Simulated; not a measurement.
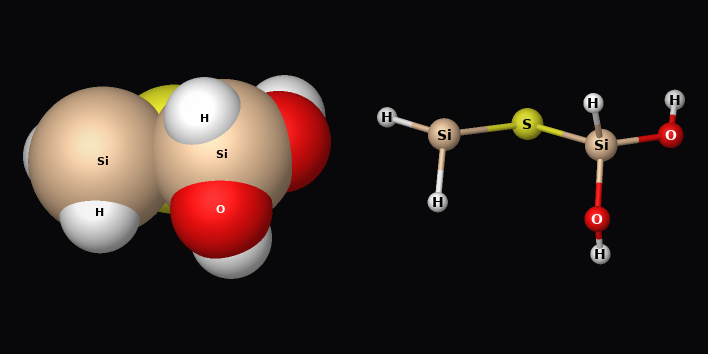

The same structure drawn twice, from different directions.

State: neutral, doublet. The computed structure is the end point of a PBE0-D4/def2-TZVP optimisation. No frequency run is at hand to confirm it as a minimum.

Describe the molecule.

The molecule is H₅O₂SSi₂. SMILES: `O[SiH](O)S[SiH2]`. It has no ring. Among its groups: Si–H bond, Si–O bond. The point group is C1. It is an open-shell species. Coordination: 2 O bent; 1 Si tetrahedral; 1 S bent; 1 Si trigonal pyramidal.

Timing: the PBE0-D4/def2-TZVP relaxation behind this needed 24 s of wall time on one NVIDIA H100 GPU, with 2 threads of AMD EPYC 7R13. Shared host and GPU; development build.
